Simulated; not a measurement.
# Simulated STM of Cu(100)-(3x1)-Li, hollow site, part 2 of 3

Aim: Tersoff-Hamann images and vacuum spectra of Cu(100)-(3x1)-Li, hollow site.

Plane-wave DFT, PBE-D3(BJ), built-in PAW (the session's first sound run).

So far, work function, upper face (eV): step 2 (relaxation) 2.98.

## Step 3: Images and spectra

This step: plane-wave DFT, PBE-D3(BJ), built-in PAW; Tersoff-Hamann images.

In the Tersoff-Hamann model the current follows the density of the states between the Fermi level and the bias, at the tip's place. That density is a faint tail, so the mesh is dense, empty bands are added and converged tightly, and narrow windows give the spectrum.

The input, input.yaml:

```yaml
crystal:
  lattice:
    - [7.6579664403, 0.0, 0.0]
    - [0.0, 2.5526554801, 0.0]
    - [0.0, 0.0, 24.3572602812]
  atoms:
    - { symbol: Cu, position: [0.1666666667, 0.5, 0.3489719247] }
    - { symbol: Cu, position: [0.5000000017, 0.5, 0.3489719247] }
    - { symbol: Cu, position: [0.8333333317, 0.5, 0.3489719247] }
    - { symbol: Cu, position: [1.7e-09, 0.0, 0.4230771393] }
    - { symbol: Cu, position: [0.3333333317, 0.0, 0.4230771393] }
    - { symbol: Cu, position: [0.6666666667, 0.0, 0.4230771393] }
    - { symbol: Cu, position: [0.1666666667, 0.5, 0.4958520266] }
    - { symbol: Cu, position: [0.5009834733, 0.5, 0.4961345278] }
    - { symbol: Cu, position: [0.8323498601, 0.5, 0.4961345278] }
    - { symbol: Cu, position: [-0.0026412325, 0.0, 0.5682892799] }
    - { symbol: Cu, position: [0.3359745659, 0.0, 0.5682892799] }
    - { symbol: Cu, position: [0.6666666667, 0.0, 0.5689561932] }
    - { symbol: Li, position: [0.1666666667, 0.5, 0.6401736987] }
kpoints:
  mp_grid: { grid: [8, 24, 1] }
hamiltonian:
  xc: pbe
  dispersion: d3bj
scf:
  occupations: { method: fermi_dirac, width: 0.05 }
  convergence: { dr2_threshold: 1.0e-09 }
  n_extra_bands: 26
efield:
  axis: 3
  dipole_correction: true
  ramp_position: 0.97
  ramp_width: 0.06
output:
  band_densities:
    - { e_range: [-0.05, 0] }
    - { e_range: [-0.4, 0] }
    - { e_range: [-1.2, 0] }
    - { e_range: [0, 0.05] }
    - { e_range: [0, 0.4] }
    - { e_range: [0, 1.2] }
    - { e_range: [-2.0, -1.8] }
    - { e_range: [-1.8, -1.6] }
    - { e_range: [-1.6, -1.4] }
    - { e_range: [-1.4, -1.2] }
    - { e_range: [-1.2, -1.0] }
    - { e_range: [-1.0, -0.8] }
    - { e_range: [-0.8, -0.6] }
    - { e_range: [-0.6, -0.4] }
    - { e_range: [-0.4, -0.2] }
    - { e_range: [-0.2, 0.0] }
    - { e_range: [0.0, 0.2] }
    - { e_range: [0.2, 0.4] }
    - { e_range: [0.4, 0.6] }
    - { e_range: [0.6, 0.8] }
    - { e_range: [0.8, 1.0] }
    - { e_range: [1.0, 1.2] }
    - { e_range: [1.2, 1.4] }
    - { e_range: [1.4, 1.6] }
    - { e_range: [1.6, 1.8] }
    - { e_range: [1.8, 2.0] }
  band_residual_tolerance: 0.0001
  dos: { projected: true, e_range: [-5, 4] }
  write_potential: true
  write_density: true
  volumetric_format: npy
```

Launch:

```console
> dft run input.yaml --threads 4 --pin off --max-ram 6144MiB --backend cpu --events-out ev --progress --plain --runs-dir out
```

Numbers of over 12 decimals in the logs are rounded to 6 here.

Output:

```text
[...]
Crystal: 13 atoms, lattice volume = 476.139 Å³
Basis set: ecut = 420 eV, 9357 PW (Γ)
Bands: 142, of which v1, the nominal top of the filled ones, is band 116 counted from 1 (115 counted from 0)
Symmetry: 4 space group operations
[...]
k-points: 65 of 192
[...]
SCF iter   1: F=—  HF=-79708.676630 eV  |F-HF|=—  |Δ(HF+E_count)|=         —  Δρ=2.64e-3  dr2=3.96e-1  ethr=1.77e-3  p=0.190 e·Å  D=7.21e-2 V/Å  ΔV_dip=-1.75 eV  dr2_dipole=9.07e-2  V_vac-E_F(+/−)=2.74/4.49 eV  ⟨swp⟩=7.4  Hψ=39308  notcnv=0  defer=647
[...]
SCF iter  15: F=-79708.665348 eV  HF=-79708.665348 eV  |F-HF|=1.59e-9  |Δ(HF+E_count)|=   1.60e-8  Δρ=3.16e-7  dr2=3.60e-10  ethr=1.00e-12  p=0.172 e·Å  D=6.52e-2 V/Å  ΔV_dip=-1.59 eV  dr2_dipole=1.97e-12  V_vac-E_F(+/−)=2.97/4.56 eV  ⟨swp⟩=19.6  Hψ=45340  notcnv=0
SCF 1 converged in 15 iterations: F = -79708.665348 eV  dr2 = 3.60e-10
[...]
WARN: The output density's exchange-correlation potential varies sharply where the density is thin. Do not read a vacuum level from v_tot or v_xc, or from such a field of the output density. On a cell that repeats whose density bears no net charge and no dipole along the vacuum's axis use v_es (v_loc + v_h of the components); under efield.dipole_correction with no amplitude use v_es + v_field, which holds any externa [...]
SCF converged after 15 iterations
Free energy (F): -79708.665348 eV
[...]
Internal energy: -79708.627002 eV  (E = F + TS)
E sigma→0 (E₀):  -79708.646175 eV
Entropy (-TS):   -0.038346 eV (-2.950 meV/atom)
Fermi energy:    2.577361 eV
Dipole field:    D = 0.065226 V/Å  (p = 0.171630 e·Å, saw-weighted, corrected)
Work function:   Φ+ = 2.9695 eV   Φ− = 4.5582 eV
[...]
--- Band table (eV; the first three rows and the last of 65) ---
  k-point 0: bands = [... 112 lower, 1.0729, 1.0958, 1.1162, 1.1372, 1.5072, 1.7873, 2.0557, 3.0211, ... 22 higher]
  k-point 1: bands = [... 112 lower, 1.0693, 1.0913, 1.0930, 1.1366, 1.5968, 1.8652, 2.1278, 3.0847, ... 22 higher]
  k-point 2: bands = [... 112 lower, 1.0713, 1.0883, 1.0981, 1.1389, 1.8057, 2.0650, 2.3197, 3.2574, ... 22 higher]
  k-point 64: bands = [... 112 lower, 2.7594, 3.2992, 3.3998, 3.4285, 3.5606, 3.7954, 4.8779, 4.9764, ... 22 higher]
--- Band densities, each state counted as filled ---
  window                                       electrons  max residual (eV)  cut levels
  e_range: [-0.05, 0]                           0.333333             3.6e-6           0
  e_range: [-0.4, 0]                            1.822917             3.6e-6           0
  e_range: [-1.2, 0]                            5.718750             3.6e-6           0
  e_range: [0, 0.05]                            0.177083             3.4e-6           0
  e_range: [0, 0.4]                             1.718750             5.0e-5           0
  e_range: [0, 1.2]                             5.281250             5.0e-5           0
  e_range: [-2, -1.8]                           9.895833             1.1e-6           0
  e_range: [-1.8, -1.6]                        11.916667             1.3e-6           0
  e_range: [-1.6, -1.4]                         8.218750             2.2e-6           0
  e_range: [-1.4, -1.2]                         1.739583             1.7e-6           0
  e_range: [-1.2, -1]                           1.229167             1.8e-6           0
  e_range: [-1, -0.8]                           0.750000             2.4e-6           0
  e_range: [-0.8, -0.6]                         1.052083             1.6e-6           0
  e_range: [-0.6, -0.4]                         0.864583             2.2e-6           0
  e_range: [-0.4, -0.2]                         1.072917             1.6e-6           0
  e_range: [-0.2, 0]                            0.750000             3.6e-6           0
  e_range: [0, 0.2]                             0.989583             3.1e-5           0
  e_range: [0.2, 0.4]                           0.729167             5.0e-5           0
  e_range: [0.4, 0.6]                           0.843750             4.7e-5           0
  e_range: [0.6, 0.8]                           0.979167             4.7e-5           0
  e_range: [0.8, 1]                             0.843750             2.8e-5           0
  e_range: [1, 1.2]                             0.895833             4.7e-5           0
  e_range: [1.2, 1.4]                           0.916667             2.8e-5           0
  e_range: [1.4, 1.6]                           0.770833             2.9e-5           0
  e_range: [1.6, 1.8]                           0.927083             3.2e-5           0
  e_range: [1.8, 2]                             0.843750             3.5e-5           0
```

Elapsed: 4.7 min, on 4 threads of Arm Neoverse V1, shared host; peak memory 4.6 GiB.

This step gave:

```yaml
energy_at_zero_smearing: -79708.6462 eV
work_function_upper_face: 2.969 eV
work_function_lower_face: 4.558 eV
dipole_along_the_normal: 0.1716 e·Å
decay_constant_at_minus_0p05_v: 0.8925 Å⁻¹
decay_constant_at_minus_0p4_v: 0.9078 Å⁻¹
decay_constant_at_minus_1p2_v: 0.9244 Å⁻¹
decay_constant_at_plus_0p05_v: 0.9065 Å⁻¹
decay_constant_at_plus_0p4_v: 0.8930 Å⁻¹
decay_constant_at_plus_1p2_v: 0.7542 Å⁻¹
step_between_the_vacuum_levels: -1.589 eV
```

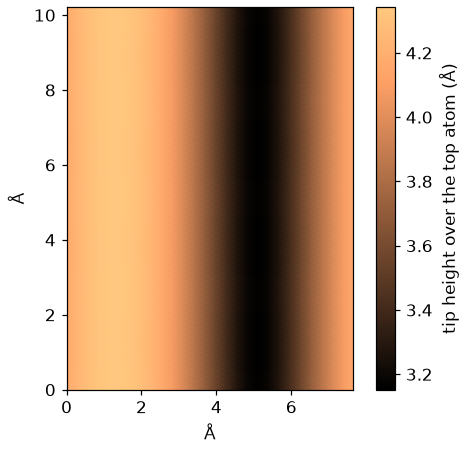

Tip height over the top atom over a1 and a2. Constant current at the density 2.215e-06 e/Å^3, sample bias +0.05 V. The cell is repeated, with its origin at the lower left corner.

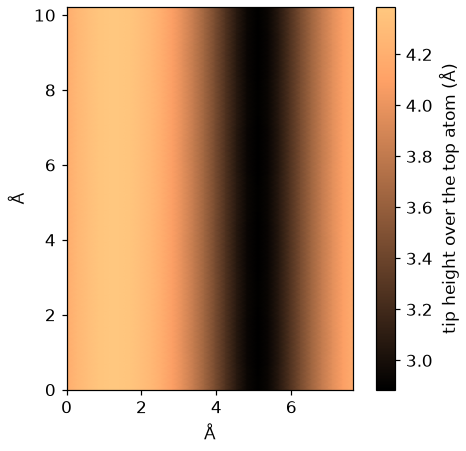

Tip height over the top atom over a1 and a2. Constant current at the density 3.096e-05 e/Å^3, sample bias +0.4 V. The cell is repeated, with its origin at the lower left corner.

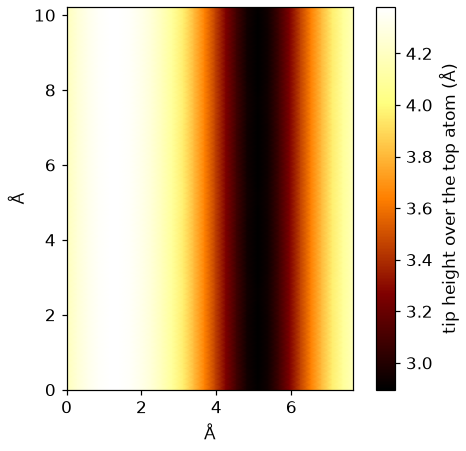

Tip height over the top atom over a1 and a2. Constant current at the density 7.627e-06 e/Å^3, sample bias -0.05 V. The cell is repeated, with its origin at the lower left corner.

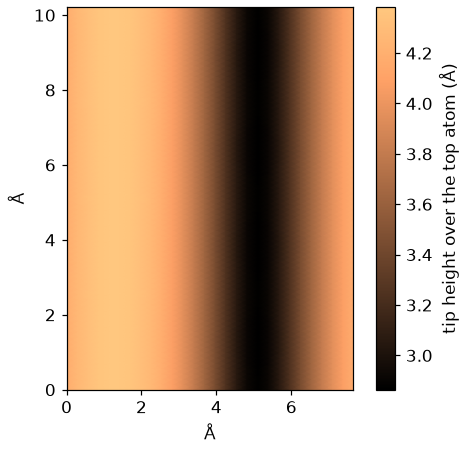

Tip height over the top atom over a1 and a2. Constant current at the density 2.444e-05 e/Å^3, sample bias -0.4 V. The cell is repeated, with its origin at the lower left corner.

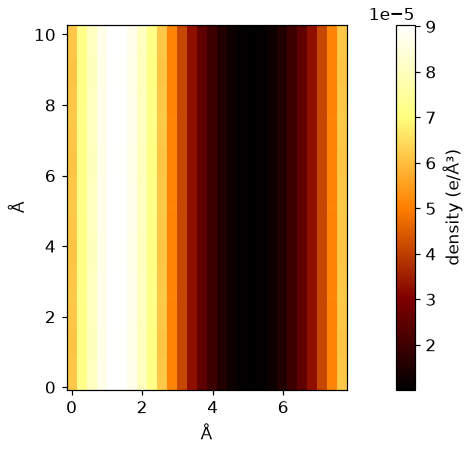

Density over a1 and a2. Constant height 4 Å over the top atom, sample bias -1.2 V. The cell is repeated, with its origin at the lower left corner.

Table of local density of states 4 A over the top atom by energy, zero at the Fermi level; values in e/(Å³ eV):

```tsv
energy (eV)	mean over the cell	over Li (atom 13)	over Cu (atom 10)
-1.90	2.2e-6	3.8e-6	2.9e-6
-1.70	2.9e-6	5.2e-6	3.8e-6
-1.50	2.8e-6	5.0e-6	3.6e-6
-1.30	3.9e-6	7.3e-6	5.3e-6
-1.10	7.0e-6	1.4e-5	9.8e-6
-0.90	1.4e-5	2.8e-5	1.9e-5
-0.70	2.8e-5	5.2e-5	3.7e-5
-0.50	5.2e-5	1.0e-4	7.1e-5
-0.30	6.6e-5	1.3e-4	9.1e-5
-0.10	5.6e-5	1.2e-4	8.0e-5
-0.03	1.5e-4	3.1e-4	2.1e-4
0.03	4.4e-5	8.5e-5	6.0e-5
0.10	6.7e-5	1.4e-4	9.3e-5
0.30	8.8e-5	1.8e-4	1.2e-4
0.50	3.4e-4	7.1e-4	4.7e-4
0.70	3.1e-4	6.4e-4	4.3e-4
0.90	5.3e-4	0.00109	7.3e-4
1.10	4.5e-4	9.4e-4	6.4e-4
1.30	4.8e-4	9.4e-4	6.5e-4
1.50	4.9e-4	9.7e-4	6.7e-4
1.70	0.00142	0.00290	0.00196
1.90	7.3e-4	0.00139	9.8e-4
```

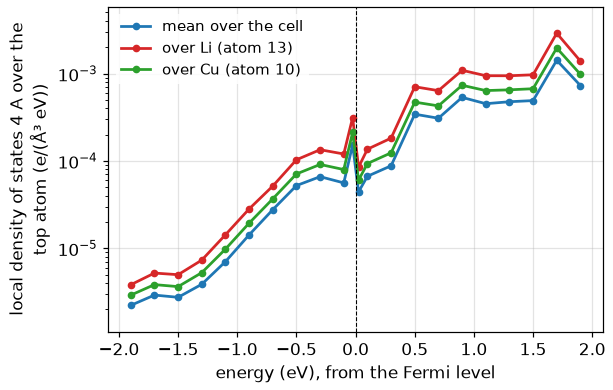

Local density of states 4 A over the top atom, plotted against energy.

States from -0.4 to 0 eV. Table of planar mean of the window's density by height over the top atom:

```tsv
height over the top atom (Å)	planar mean of the window's density (e/Å³)
1.50	0.00140
1.75	0.00101
2.00	7.1e-4
2.25	4.9e-4
2.50	3.3e-4
2.75	2.2e-4
3.00	1.4e-4
3.25	9.3e-5
3.50	6.0e-5
3.75	3.8e-5
4.00	2.4e-5
4.25	1.5e-5
4.50	9.7e-6
4.75	6.1e-6
5.00	3.8e-6
5.25	2.3e-6
5.50	1.4e-6
5.75	8.9e-7
6.00	5.5e-7
6.25	3.4e-7
6.50	2.1e-7
6.75	1.3e-7
7.00	7.6e-8
```

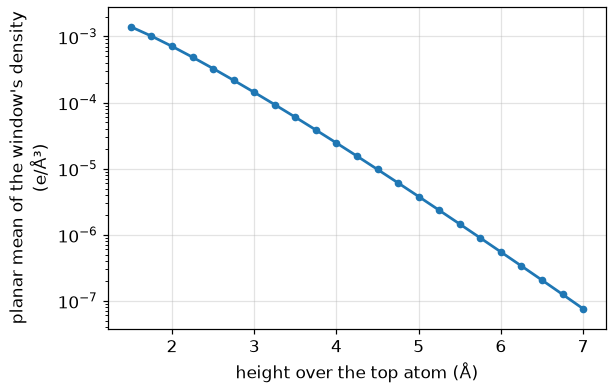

Planar mean of the window's density, plotted against height over the top atom.

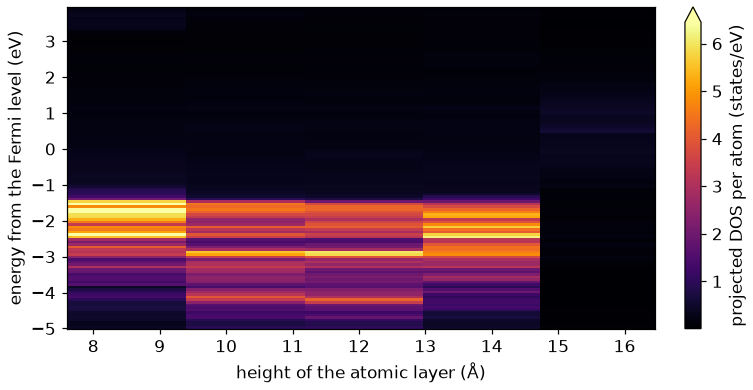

Projected DOS per atom over height of the atomic layer and energy from the Fermi level. Layers: Cu3 Cu3 Cu3 Cu3 Li from below.

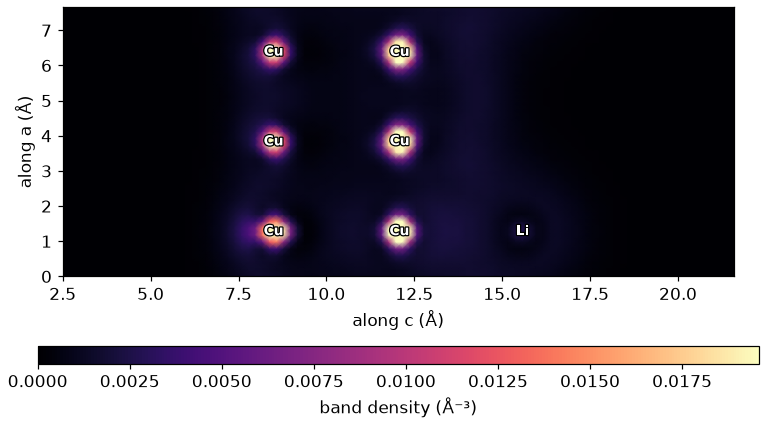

Band density in the ca plane at fractional y = 0.500, with atoms of Cu and Li within 0.2 Å of it. The far vacuum is left out of the map.

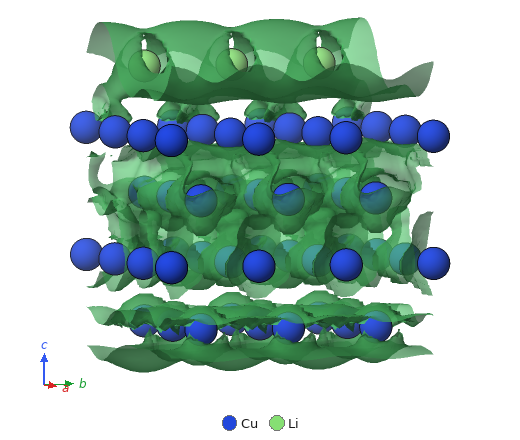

Surface of band density = 0.0013 Å⁻³, which holds about 70 % of the integral of its size. 1×3×1 cells are drawn.

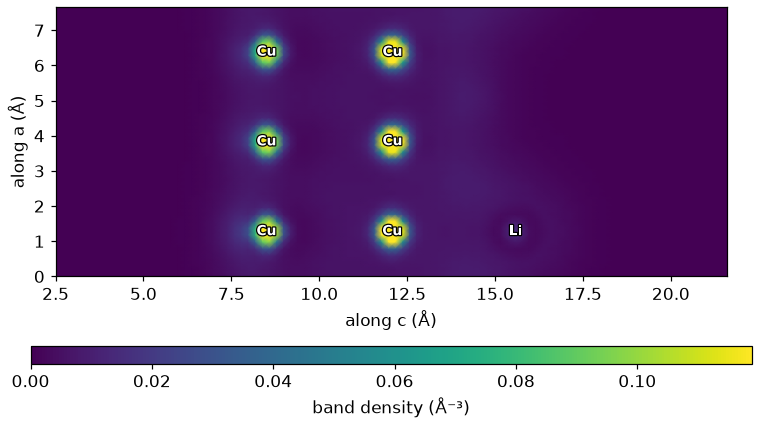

Band density in the ca plane at fractional y = 0.500, with atoms of Cu and Li within 0.2 Å of it. The far vacuum is left out of the map.

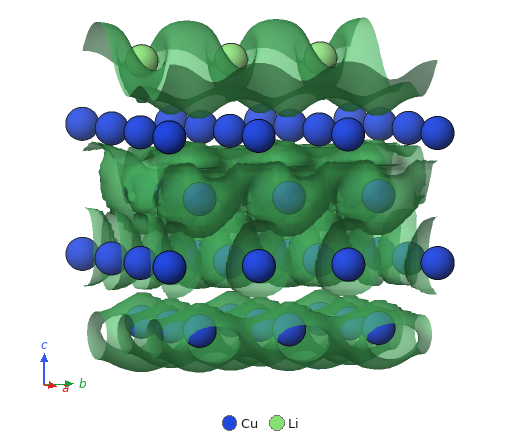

Surface of band density = 0.0064 Å⁻³, which holds about 70 % of the integral of its size. 1×3×1 cells are drawn.

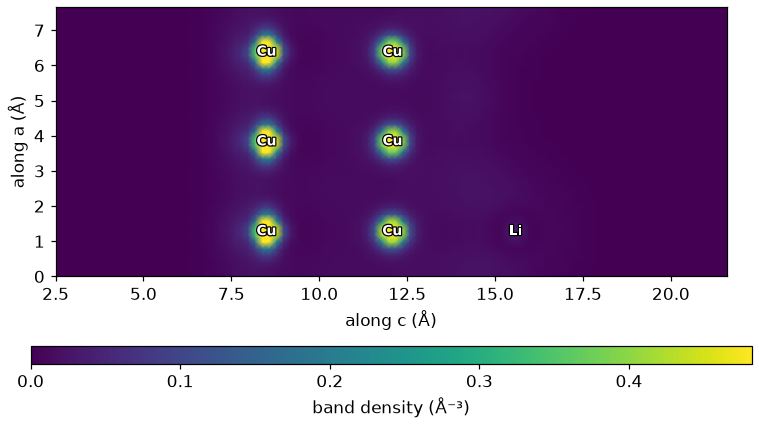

Band density in the ca plane at fractional y = 0.500, with atoms of Cu and Li within 0.2 Å of it. The far vacuum is left out of the map.

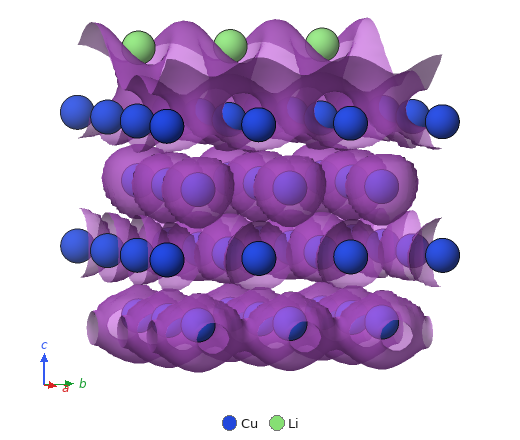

Surface of band density = 0.019 Å⁻³, which holds about 70 % of the integral of its size. 1×3×1 cells are drawn.

By hand: a state at energy E under a flat barrier decays with κ = 0.512 √(barrier in eV) Å⁻¹. For the window at +0.05 V the mean barrier is 2.97 − (+0.03) = 2.94 eV, so κ = 0.88 Å⁻¹ for states at the zone centre; the fit gives 0.91 Å⁻¹. It is larger, as for states with momentum along the surface, which decay faster.

Over the biases and setpoints the corrugation runs from 1.2 to 2.0 Å.

(Continued in part 3 of 3.)

[Logs are printed without paths, hosts, clocks, repeated set-up lines and the standing remarks that a program may print on its own settings, such as how far it seeks lower states.]

[Hosts, paths, dates, database ids (printed as entryN), source tags and the programs' standing remarks are cut or masked in the printed files.]
